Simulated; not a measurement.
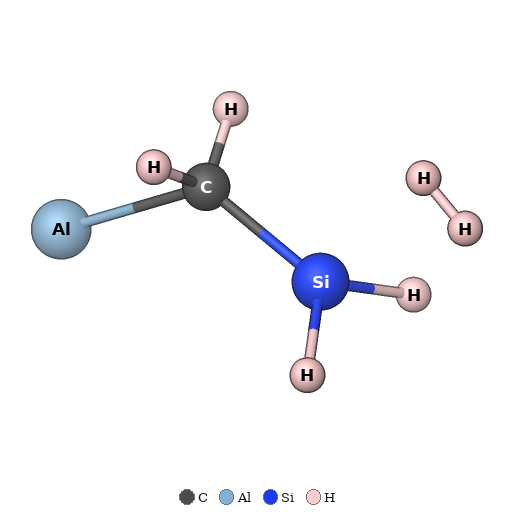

State: charge +1, singlet. Computed geometry: PBE0-D4/def2-TZVP optimisation. No frequency run is at hand to confirm it as a minimum. Level of theory: RKS PBE0-D4/def2-TZVPP.

Predict the main results.

The species is CH₆AlSi⁺.
- HOMO energy (Kohn–Sham orbital): −10.94 eV
- LUMO energy (Kohn–Sham orbital): −6.69 eV
- HOMO–LUMO gap: 4.25 eV
- dispersion correction: −15.0 kJ/mol

The PBE0-D4/def2-TZVPP run behind this (9 atoms in its input) took 3.3 s of wall time on 2 threads of Arm Neoverse V2. The host was shared with other jobs. The program was a development build.
